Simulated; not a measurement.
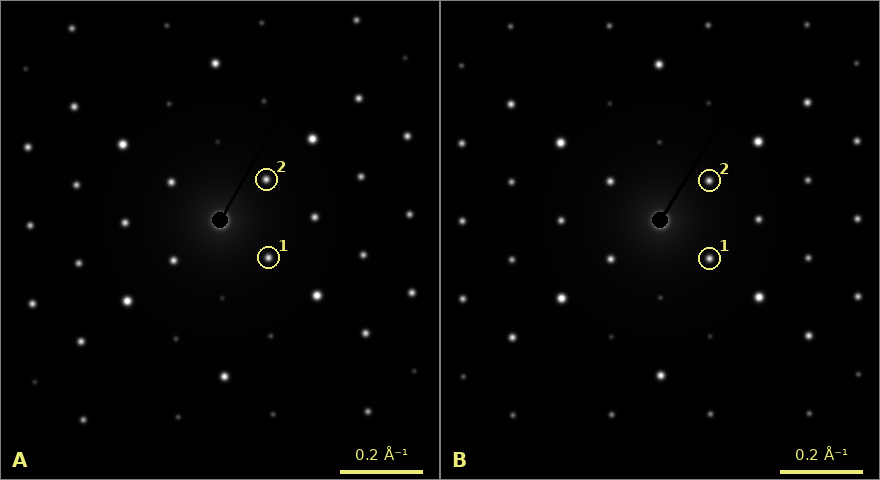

Kinematic electron diffraction patterns (300 kV, B = 0.5 Å², same scale) along [001] of the run's own cell, for the start and the end of one relaxation of RbP3 with DFT PBE, scalar-relativistic, plane waves, PAW. k mesh 6×6×6. The start is a generated model structure, and the relaxation ends in the nearest stationary point of its symmetry, not necessarily the ground state. Spot 1 is 0 -1 0 and spot 2 is 1 0 0 in both.

Start structure:

```
Rb P
1.0
     4.30231    2.48394    4.86216
    -4.30231    2.48394    4.86216
     0.00000   -4.96788    4.86216
Rb P
2 6
Direct
  0.26297 0.26297 0.26297
  0.73703 0.73703 0.73703
  0.83850 0.18380 0.83850
  0.83850 0.83850 0.18380
  0.18380 0.83850 0.83850
  0.16150 0.81620 0.16150
  0.81620 0.16150 0.16150
  0.16150 0.16150 0.81620
```

**Which pattern belongs to the start structure, and which to the relaxed one?**

A is the start: its cell gives d(1) = 6.636 Å, d(2) = 6.636 Å and an angle of 79.1°. B is the relaxed structure, with d(1) = 6.495 Å (-2.1 %), d(2) = 6.495 Å (-2.1 %) and 76.4°.

**Summarise the relaxation behind the change.**

The volume changed by -2.2 % to 38.10 Å³ an atom; with the mean shift removed, the atoms moved by up to 0.21 Å relative to the cell; the space group stayed R-3m (No. 166); the free energy fell by 2.4 meV an atom. Relaxed cell: a = 7.022 Å, b = 7.022 Å, c = 7.022 Å, α = 72.12°, β = 72.12°, γ = 72.12°.

Cost: the PBE cell relaxation behind this (8 atoms in its input) took 3.4 min on one thread of Arm Neoverse V1, with a peak memory of 0.59 GiB. The command was `dft run input.yaml --threads 1 --pin off --max-ram 2560MiB --backend cpu --events-out ev --progress --plain --runs-dir out`. The host was shared with other jobs. The program was a development build.
